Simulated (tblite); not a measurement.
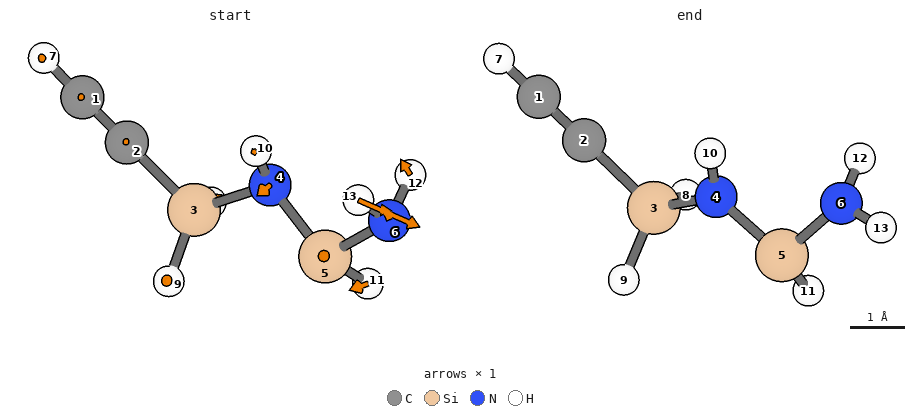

The structure of C$_{2}$H$_{7}$N$_{2}$Si$_{2}$ (multiplicity 2) before (left) and after (right) a relaxation, at one scale. The orange arrows give the displacements, at their true length.

Style: ball-and-stick. Shown from a free direction.

These are results of tblite, GFN2-xTB geometry optimisation, gas phase, not measurements. 

What changed between the two?

Answer. The atom that moves furthest after the best rigid fit is H13 (1.32 Å). By element the largest moves are H 1.32 Å, N 0.42 Å, Si 0.29 Å, C 0.12 Å. Near-neighbour distances that change, for instance: Si5–N6 1.804 → 1.726 Å, Si3–N4 1.788 → 1.727 Å, N6–H12 1.068 → 1.013 Å, N6–H13 1.057 → 1.006 Å. Bond angles that change, for instance: Si5–N6–H12 104.2° → 118.3°, Si3–N4–Si5 114.9° → 128.5°, N6–Si5–H11 105.0° → 117.3°. After 164 geometry steps the energy has fallen by 0.539 eV.

Time and hardware: the GFN2-xTB geometry optimisation behind this (13 atoms in its input) took 0.66 s on one thread of AMD EPYC 9R45, with a peak memory of 0.18 GiB. The host was shared with other jobs.
